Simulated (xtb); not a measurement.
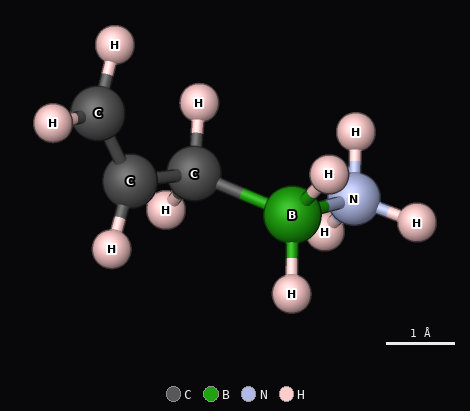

Figure 1. The input geometry (ball-and-stick view, seen at a tilt).

## C3H10BN: frequency calculation (part 1 of 2)

- system: C3H10BN
- method: GFN2-xTB (xtb 6.7.1)

The geometry was optimised with GFN2-xTB.

Input file (input.xyz):
```
15
C3H10BN
C     -1.215909     1.315557     1.945598
C     -1.317590     0.646136     0.810704
C     -0.250036     0.524683    -0.216851
B      0.328385    -1.006007    -0.299123
N      1.507931    -0.938301    -1.461185
H     -2.012273     1.343970     2.671106
H     -0.322968     1.863689     2.202132
H     -2.227341     0.100514     0.591269
H     -0.673349     0.815286    -1.185309
H      0.548344     1.235813     0.018225
H      0.882516    -1.353544     0.694989
H     -0.468442    -1.794105    -0.700814
H      2.206581    -0.266246    -1.163504
H      1.927618    -1.853837    -1.575369
H      1.086522    -0.633600    -2.331869
```

File xcontrol:
```
$symmetry
   desy=0.001
$end
```

Run on 1 thread of Intel Xeon @ 2.70GHz, 189 GiB of memory available, shared host.

Run as:
```bash
xtb --input xcontrol --gfn2 --hess -P 1 -- input.xyz > out.txt 2> xtb.err
```

What the program printed:
```
* xtb version 6.7.1
   ID    Z sym.   atoms
    1    6 C      1-3
    2    5 B      4
    3    7 N      5
    4    1 H      6-15

           -------------------------------------------------
          |                Calculation Setup                |
           -------------------------------------------------

          program call               : xtb --input xcontrol --gfn2 --hess -P 1 -- input.xyz
          coordinate file            : input.xyz
          omp threads                :                     1

           -------------------------------------------------
          |                 G F N 2 - x T B                 |
           -------------------------------------------------

      * Hamiltonian:
        H0-scaling (s, p, d)           1.850000    2.230000    2.230000
        zeta-weighting                 0.500000
      * Dispersion:
        s8                             2.700000
        a1                             0.520000
        a2                             5.000000
        s9                             5.000000
      * Repulsion:
        kExp                           1.500000    1.000000
        rExp                           1.000000
      * Coulomb:
        alpha                          2.000000
        third order                    shell-resolved
        anisotropic                    true
        a3                             3.000000
        a5                             4.000000
        cn-shift                       1.200000
        cn-exp                         4.000000
        max-rad                        5.000000

          ...................................................
          :                      SETUP                      :
          :.................................................:
          :  # basis functions                  30          :
          :  # atomic orbitals                  30          :
          :  # shells                           20          :
          :  # electrons                        30          :
          :  max. iterations                   250          :
          :  Hamiltonian                  GFN2-xTB          :
          :  restarted?                      false          :
          :  GBSA solvation                  false          :
          :  PC potential                    false          :
          :  electronic temp.          300.0000000     K    :
          :  accuracy                    1.0000000          :
          :  -> integral cutoff          0.2500000E+02      :
          :  -> integral neglect         0.1000000E-07      :
          :  -> SCF convergence          0.1000000E-05 Eh   :
          :  -> wf. convergence          0.1000000E-03 e    :
          :  Broyden damping             0.4000000          :
          :  net charge                          0          :
          :  unpaired electrons                  0          :
          ...................................................

 iter      E             dE          RMSdq      gap      omega  full diag
   1    -15.6872449 -0.156872E+02  0.624E+00    5.03       0.0  T
   2    -15.8560804 -0.168836E+00  0.398E+00    5.20       1.0  T
   3    -15.8624822 -0.640177E-02  0.200E+00    5.06       1.0  T
   4    -15.8628143 -0.332072E-03  0.104E+00    5.09       1.0  T
   5    -15.8720545 -0.924024E-02  0.371E-01    5.05       1.0  T
   6    -15.8725623 -0.507741E-03  0.173E-01    5.03       1.0  T
   7    -15.8727797 -0.217464E-03  0.310E-02    5.04       1.0  T
   8    -15.8727805 -0.773757E-06  0.845E-03    5.04       3.1  T
   9    -15.8727808 -0.298910E-06  0.355E-03    5.04       7.3  T
  10    -15.8727809 -0.830091E-07  0.929E-04    5.04      27.8  T
  11    -15.8727809 -0.382549E-08  0.312E-04    5.04      82.6  T

   *** convergence criteria satisfied after 11 iterations ***

         #    Occupation            Energy/Eh            Energy/eV
      -------------------------------------------------------------
         1        2.0000           -0.6626051             -18.0304
       ...           ...                  ...                  ...
         9        2.0000           -0.4401955             -11.9783
        10        2.0000           -0.4321186             -11.7585
        11        2.0000           -0.4096652             -11.1476
        12        2.0000           -0.3903965             -10.6232
        13        2.0000           -0.3844290             -10.4608
        14        2.0000           -0.3664555              -9.9718
        15        2.0000           -0.3413996              -9.2900 (HOMO)
        16                         -0.1560473              -4.2463 (LUMO)
        17                         -0.0327389              -0.8909
        18                          0.0702346               1.9112
        19                          0.1454751               3.9586
        20                          0.1508375               4.1045
       ...                                ...                  ...
        30                          0.6627057              18.0331
      -------------------------------------------------------------
                  HL-Gap            0.1853523 Eh            5.0437 eV
             Fermi-level           -0.2487235 Eh           -6.7681 eV

 SCC (total)                   0 d,  0 h,  0 min,  0.006 sec
 SCC setup                      ...        0 min,  0.000 sec (  1.489%)
 Dispersion                     ...        0 min,  0.000 sec (  1.066%)
 classical contributions        ...        0 min,  0.000 sec (  0.372%)
 integral evaluation            ...        0 min,  0.001 sec ( 13.116%)
 iterations                     ...        0 min,  0.003 sec ( 48.313%)
 molecular gradient             ...        0 min,  0.002 sec ( 33.862%)
 printout                       ...        0 min,  0.000 sec (  1.644%)

         :::::::::::::::::::::::::::::::::::::::::::::::::::::
         ::                     SUMMARY                     ::
         :::::::::::::::::::::::::::::::::::::::::::::::::::::
         :: total energy             -15.630473727360 Eh    ::
         :: gradient norm              0.000069162081 Eh/a0 ::
         :: HOMO-LUMO gap              5.043692155408 eV    ::
         ::.................................................::
         :: SCC energy               -15.872776594085 Eh    ::
         :: -> isotropic ES            0.049401062392 Eh    ::
         :: -> anisotropic ES          0.012251273776 Eh    ::
         :: -> anisotropic XC          0.010158964383 Eh    ::
         :: -> dispersion             -0.008119810761 Eh    ::
         :: repulsion energy           0.242302866725 Eh    ::
         :: add. restraining           0.000000000000 Eh    ::
         :: total charge               0.000000000000 e     ::
         :::::::::::::::::::::::::::::::::::::::::::::::::::::

           -------------------------------------------------
          |                Numerical Hessian                |
           -------------------------------------------------
step length          :   0.00500
SCC accuracy         :   0.30000
Hessian scale factor :   1.00000
frozen atoms in %    :   0.00000    0
RMS gradient         :   0.00007
estimated CPU  time      0.01 min

writing file <hessian>.

 projected vibrational frequencies (cm⁻¹)
eigval :       -0.00    -0.00    -0.00    -0.00     0.00     0.00
eigval :       63.52    94.65   174.75   203.76   309.80   422.99
eigval :      607.90   623.62   656.35   693.51   715.24   865.46
eigval :      909.33   952.34   980.37  1009.82  1022.31  1084.88
eigval :     1108.65  1202.61  1208.78  1242.85  1247.58  1304.19
eigval :     1424.21  1493.98  1496.64  1502.02  1714.86  2461.73
eigval :     2473.37  2907.90  2937.93  3040.92  3084.51  3104.93
eigval :     3414.82  3436.00  3444.06
           -------------------------------------------------
          |                Property Printout                |
           -------------------------------------------------

    * Orbital Energies and Occupations

         #    Occupation            Energy/Eh            Energy/eV
      -------------------------------------------------------------
         1        2.0000           -0.6626068             -18.0304
       ...           ...                  ...                  ...
         3        2.0000           -0.5736225             -15.6091
         4        2.0000           -0.5729029             -15.5895
         5        2.0000           -0.5414746             -14.7343
         6        2.0000           -0.5191233             -14.1261
         7        2.0000           -0.4998913             -13.6027
         8        2.0000           -0.4639265             -12.6241
         9        2.0000           -0.4401951             -11.9783
        10        2.0000           -0.4321180             -11.7585
        11        2.0000           -0.4096649             -11.1475
        12        2.0000           -0.3903956             -10.6232
        13        2.0000           -0.3844284             -10.4608
        14        2.0000           -0.3664557              -9.9718
        15        2.0000           -0.3413990              -9.2899 (HOMO)
        16                         -0.1560466              -4.2462 (LUMO)
        17                         -0.0327409              -0.8909
        18                          0.0702322               1.9111
        19                          0.1454746               3.9586
        20                          0.1508359               4.1045
        21                          0.1710570               4.6547
        22                          0.1760339               4.7901
        23                          0.2259089               6.1473
        24                          0.2314908               6.2992
        25                          0.2566828               6.9847
        26                          0.2608899               7.0992
       ...                                ...                  ...
        30                          0.6627067              18.0332
      -------------------------------------------------------------
                  HL-Gap            0.1853524 Eh            5.0437 eV
             Fermi-level           -0.2487228 Eh           -6.7681 eV

     #   Z          covCN         q      C6AA      α(0)
     1   6 C        2.836    -0.109    30.754     9.088
     2   6 C        2.885    -0.021    28.525     8.756
     3   6 C        3.718    -0.138    23.289     6.893
     4   5 B        3.556     0.167    19.016     7.201
     5   7 N        3.384    -0.242    26.299     7.617
     6   1 H        0.926     0.012     2.859     2.644
     7   1 H        0.926     0.016     2.790     2.612
     8   1 H        0.925     0.013     2.836     2.634
     9   1 H        0.924    -0.004     3.134     2.768
    10   1 H        0.924    -0.006     3.169     2.784
    11   1 H        0.931    -0.154     7.914     4.399
    12   1 H        0.931    -0.155     7.950     4.409
    13   1 H        0.860     0.209     1.062     1.615
    14   1 H        0.860     0.205     1.080     1.628
    15   1 H        0.860     0.208     1.067     1.618

 Mol. C6AA /au·bohr⁶  :       1803.935266
 Mol. C8AA /au·bohr⁸  :      38444.719237
 Mol. α(0) /au        :         66.665248

Wiberg/Mayer (AO) data.
largest (>0.10) Wiberg bond orders for each atom

 ---------------------------------------------------------------------------
     #   Z sym  total        # sym  WBO       # sym  WBO       # sym  WBO
```
